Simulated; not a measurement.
# States layer by layer in 1T-SnI₂ monolayer

The density of states of 1T-SnI₂ monolayer, projected onto the atoms of each layer (PBE-D3(BJ), 36 × 36 k-points in the plane). Symbols along the top name the layers, the dashed line is the valence edge. The brightest or darkest 1 % of values share one colour.

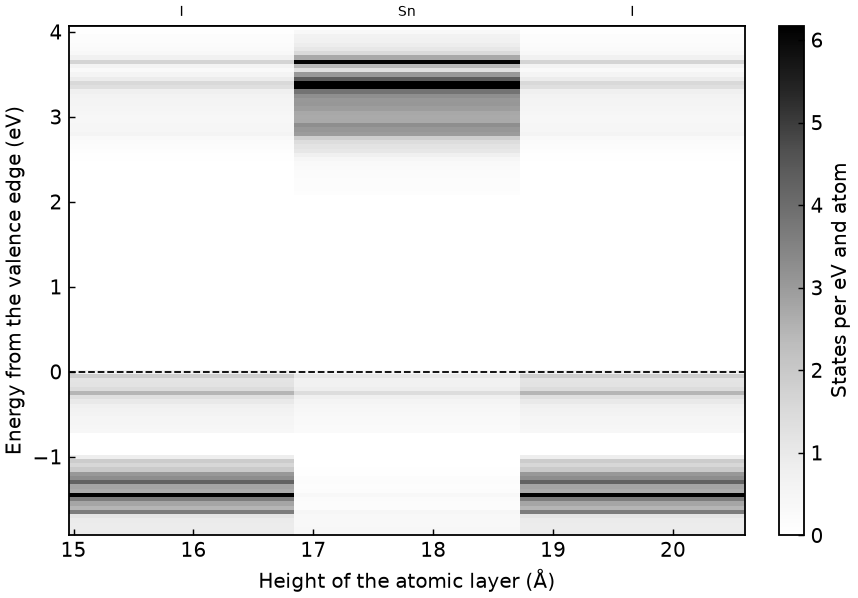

On this mesh of k-points the gap is 2.08 eV, and no layer has states in it. In the top 1 eV of the valence band the I layers at 15.9 and 19.7 Å have the most states per atom (0.77 per eV), in the lowest 1 eV of the conduction band the Sn layer at 17.8 Å (1.24). Spin–orbit coupling is left out. Whether such a sheet can be made isn't tested here.

Unless a measurement is named, the values are calculated.

Cost of the run (SCF, bands and DOS, PBE-D3(BJ), SnI2, 3 atoms, k-mesh 36×36×1, cutoff 420 eV): 95 s of wall time on 4 threads of Arm Neoverse V1, shared host.
